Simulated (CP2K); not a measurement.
# C3H7S− (SMILES C[CH-]SC) at GFN1-xTB

Aim: the energy difference between two shapes of C3H7S− at GFN1-xTB, from 2 runs. 

The results are computed with CP2K 2026.2.

### 1 The system as given

The species is C3H7S− (11 atoms), meant as a singlet with charge -1. As SMILES, `C[CH-]SC`. The coordinates come from a GFN2-xTB relaxation. This is one conformer, not always the lowest.

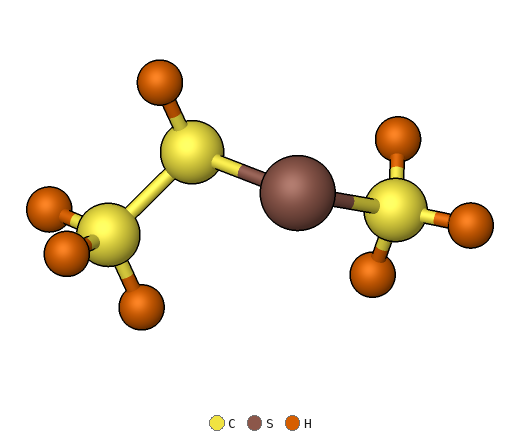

The structure, seen from a chosen angle (carbon yellow, sulfur brown, hydrogen orange).

### 2 A single-point energy at GFN1-xTB

Input file run.inp:

```
&GLOBAL
  PROJECT_NAME run
  RUN_TYPE ENERGY
  PRINT_LEVEL MEDIUM
&END GLOBAL

&FORCE_EVAL
  METHOD QS
  &DFT
    CHARGE -1
    ! Quickstep
    &QS
      METHOD XTB
      EPS_DEFAULT 1.0E-10
      &XTB
        GFN_TYPE 1
        CHECK_ATOMIC_CHARGES F
      &END XTB
    &END QS
    ! cluster boundary conditions
    &POISSON
      PERIODIC NONE
      POISSON_SOLVER ANALYTIC
    &END POISSON
    ! SCF settings
    &SCF
      SCF_GUESS ATOMIC
      EPS_SCF 1.0E-07
      MAX_SCF 80
      &DIAGONALIZATION
        ALGORITHM STANDARD
      &END DIAGONALIZATION
      &MIXING
        METHOD DIRECT_P_MIXING
        ALPHA 0.4
      &END MIXING
    &END SCF
    ! extra output
    &PRINT
      &MOMENTS
        PERIODIC F
        REFERENCE COM
        MAX_MOMENT 1
      &END MOMENTS
      &MO ON
        ENERGIES T
        OCCUPATION_NUMBERS T
        NDIGITS 6
        &EACH
          QS_SCF 0
        &END EACH
        ADD_LAST NUMERIC
      &END MO
      &HIRSHFELD OFF
      &END HIRSHFELD
    &END PRINT
  &END DFT
  ! structure
  &SUBSYS
    &CELL
      ABC 15.7 15.1 15.9
      PERIODIC NONE
    &END CELL
    &COORD
      C     -1.291210     0.579970     1.028150
      C      0.208080     0.384460     0.854990
      S      0.592280    -1.196670     0.151180
      C      1.140750    -0.618330    -1.529500
      H     -1.480890     1.611660     1.356340
      H     -1.793350    -0.083050     1.759100
      H     -1.800050     0.439190     0.069180
      H      0.695890     0.400530     1.849050
      H      0.284480    -0.210600    -2.063520
      H      1.891040     0.158030    -1.398950
      H      1.552990    -1.465190    -2.076030
    &END COORD
    &TOPOLOGY
      &CENTER_COORDINATES
      &END CENTER_COORDINATES
    &END TOPOLOGY
  &END SUBSYS
&END FORCE_EVAL
```

Run with:

```
OMP_NUM_THREADS=1 cp2k.psmp run.inp > run.out
```

The log of the run:

```text
CP2K| version string:                                       CP2K version 2026.2
[...]
 GLOBAL| Method name                                                        CP2K
[...]
 GLOBAL| Run type                                                         ENERGY
[...]
                             - Atoms:                                         11
[...]
                             - Spherical basis functions:                     35
[...]
 Number of electrons:                                                         26
[...]
     1 P_Mix/Diag. 0.40E+00    0.0     0.35458277       -13.9011659976 -1.39E+01
[...]
    14 DIIS/Diag.  0.50E-07    0.0     0.00000004       -13.9468537086 -4.97E-14
  *** SCF run converged in    14 steps ***
[...]
 TB_DIPOLE| Moment [Debye]          0.62253343      -1.79168090      -1.48407233
 TB_DIPOLE| Derivative [a.u.]       0.00000000       0.00000000       0.00000000
[...]
 ENERGY| Total FORCE_EVAL ( QS ) energy [hartree]            -13.946853708570547
[...]
```

Run time: 0.94 s. Hardware: 1 thread of Intel Xeon 6975P-C (Granite Rapids), shared host; peak memory 0.19 GiB.

### 3 The distorted shape at the same level

Input file job.inp:

```
&GLOBAL
  PROJECT_NAME job
  RUN_TYPE ENERGY
  PRINT_LEVEL MEDIUM
&END

&FORCE_EVAL
  METHOD Quickstep
  &DFT
    CHARGE -1
    &QS
      METHOD XTB
      EPS_DEFAULT 1.0E-10
      &XTB
        GFN_TYPE 1
        CHECK_ATOMIC_CHARGES F
      &END
    &END
    &POISSON
      PERIODIC NONE
      POISSON_SOLVER ANALYTIC
    &END
    &SCF
      SCF_GUESS ATOMIC
      EPS_SCF 1.0E-07
      MAX_SCF 80
      &DIAGONALIZATION
        ALGORITHM STANDARD
      &END
      &MIXING
        METHOD DIRECT_P_MIXING
        ALPHA 0.4
      &END
    &END
    &PRINT
      &MOMENTS
        PERIODIC F
        REFERENCE COM
        MAX_MOMENT 1
      &END
      &MO ON
        ENERGIES T
        OCCUPATION_NUMBERS T
        NDIGITS 6
        &EACH
          QS_SCF 0
        &END
        ADD_LAST NUMERIC
      &END
      &HIRSHFELD OFF
      &END
    &END
  &END
  &SUBSYS
    &CELL
      ABC 15.6 15.2 16
      PERIODIC NONE
    &END
    &COORD
      C     -1.324833     0.520399     1.066491
      C      0.250385     0.406073     0.830427
      S      0.608909    -1.227964     0.219306
      C      1.189620    -0.624619    -1.544943
      H     -1.425932     1.664399     1.342000
      H     -1.799696    -0.048954     1.787249
      H     -1.788108     0.463454     0.035613
      H      0.690975     0.413926     1.915714
      H      0.314597    -0.226601    -2.040872
      H      1.832771     0.299369    -1.321613
      H      1.647317    -1.495001    -2.043036
    &END
    &TOPOLOGY
      &CENTER_COORDINATES
      &END
    &END
  &END
&END
```

Run with:

```
OMP_NUM_THREADS=1 cp2k.psmp -i job.inp -o job.out
```

The log of the run:

```text
CP2K| version string:                                       CP2K version 2026.2
[...]
 GLOBAL| Method name                                                        CP2K
[...]
 GLOBAL| Run type                                                         ENERGY
[...]
                             - Atoms:                                         11
[...]
                             - Spherical basis functions:                     35
[...]
 Number of electrons:                                                         26
[...]
     1 P_Mix/Diag. 0.40E+00    0.0     0.44411036       -13.8747533407 -1.39E+01
[...]
    16 DIIS/Diag.  0.48E-07    0.0     0.00000007       -13.9243163755 -4.09E-14
  *** SCF run converged in    16 steps ***
[...]
 TB_DIPOLE| Moment [Debye]          0.49930499      -1.97745415      -1.32417252
 TB_DIPOLE| Derivative [a.u.]       0.00000000       0.00000000       0.00000000
[...]
 ENERGY| Total FORCE_EVAL ( QS ) energy [hartree]            -13.924316375461576
[...]
```

Run time: 0.92 s. Hardware: 1 thread of Intel Xeon 6975P-C (Granite Rapids), shared host; peak memory 0.19 GiB.

### 4 What came out

Level: GFN1-xTB.

```
                              quantity         value
             first shape: total energy  -13.94685 Eh
              first shape: HOMO energy      -2.50 eV
        first shape: dispersion energy  -8.94 kJ/mol
         distorted shape: total energy  -13.92432 Eh
          distorted shape: HOMO energy      -2.87 eV
    distorted shape: dispersion energy  -8.93 kJ/mol
energy change with the atoms displaced      0.613 eV
```

**Reading.** With the atoms displaced the energy rises by 0.61 eV (14.1 kcal/mol). The first shape isn't relaxed at this level, so the change isn't measured from a minimum. Mulliken charges (first shape) run from -0.36 on C2 to -0.02 on H9.
